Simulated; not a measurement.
H5NOSi···SiH4

Input file:

```
crystal:
  periodic: [false, false, false]
  atoms:
    - { symbol: Si, position_ang: [-1.046612, 0.981806, -0.283217] }
    - { symbol: Si, position_ang: [0.758999, -1.982467, 0.360774] }
    - { symbol: H, position_ang: [-2.342891, 1.654632, -0.549697] }
    - { symbol: H, position_ang: [-1.262428, -0.149272, 0.655677] }
    - { symbol: "N", position_ang: [0.15833, 1.953898, 0.473782] }
    - { symbol: H, position_ang: [0.488837, -1.278562, -0.871723] }
    - { symbol: O, position_ang: [-0.55339, 0.493276, -1.859759] }
    - { symbol: H, position_ang: [1.220077, -1.022399, 1.402219] }
    - { symbol: H, position_ang: [-0.46766, -2.677929, 0.83434] }
    - { symbol: H, position_ang: [1.833811, -2.990185, 0.142442] }
    - { symbol: H, position_ang: [0.358247, 2.902542, 0.186] }
    - { symbol: H, position_ang: [0.452988, 1.771195, 1.421121] }
    - { symbol: H, position_ang: [0.401693, 0.343467, -1.911859] }
magnetization:
  spin_polarized: true
basis:
  gaussian: { orbitals: "6-31G*" }
hamiltonian:
  xc: b3lyp
  dispersion: d4
relax:
  f_tol: 0.03
  max_steps: 50
output:
  orbitals: {}
```

Launched as:

```sh
dft run input.yaml --threads 2 --pin off --max-ram 3072MiB --backend cpu --events-out ev --progress --plain --runs-dir out
```

The fields are those of the run's last geometry, not of the input's.

Theory: UKS B3LYP-D4/6-31G* in the program.

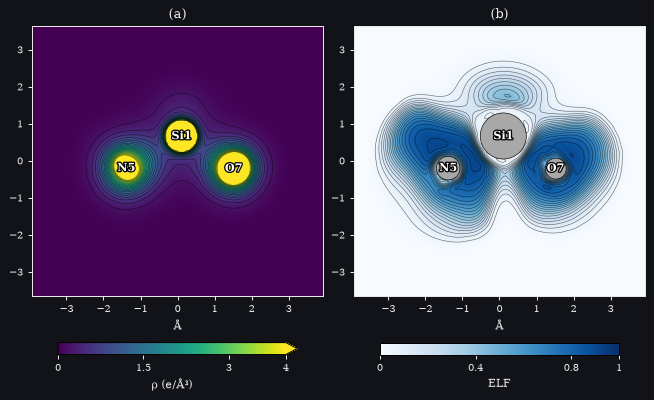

Figure 1. (a) electron density; (b) ELF on the plane of atoms N5, Si1 and O7. Grey discs cover the atomic cores in the ELF map.

What does the map show?

Answer. Atoms in the plane: Si, N and O.
Si–O (1.67 Å): ρ at the midpoint is about 1.1 e/Å³; the ELF peaks at about 0.90 between the atoms: a shared but strongly polarised pair.
Si–N (1.72 Å): ρ is about 1.1 e/Å³ halfway; the ELF peaks at about 0.90 between the atoms, as expected for a polar covalent bond.
The ELF also peaks beside O7 and N5, away from the bonds: lone-pair regions.

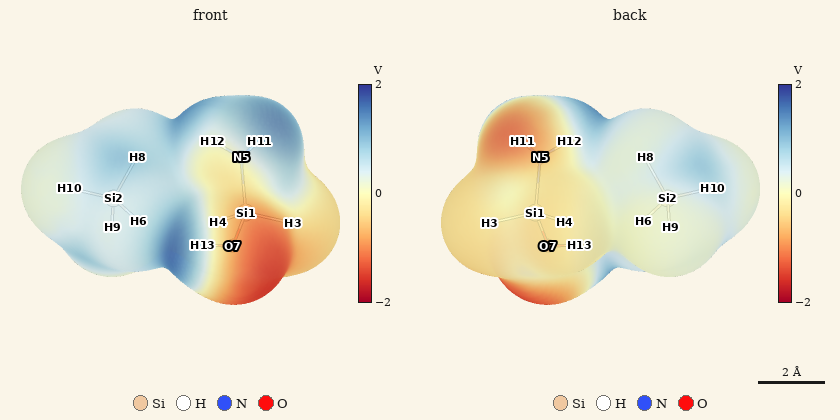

Figure 2. The molecular electrostatic potential painted on the density surface at 0.001 e/bohr³, seen from the front and from behind; red is negative and blue positive.

Where is the surface potential most negative and most positive?

Answer. The most negative region (about −1.5 V) lies over O7, the most positive (about +1.5 V) over H13. O7 is a likely acceptor of a hydrogen bond.

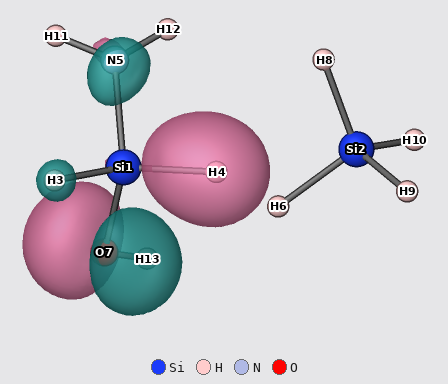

Figure 3. The HOMO−1 at ±0.15 Å⁻³ᐟ² (teal and pink are the two phases), seen at an oblique angle.

Where does this orbital lie, and at what energy?

Answer. It lies mainly on O7 (about 55 %), H4 (about 20 %) and Si1 (about 15 %). Its energy is −8.21 eV.

Timing: a run of the B3LYP-D4/6-31G* relaxation behind this (13 atoms in its input) took 2.3 min of wall time on 2 threads of Arm Neoverse N1, with a peak memory of 0.26 GiB. The host was shared, and the program was a development build.
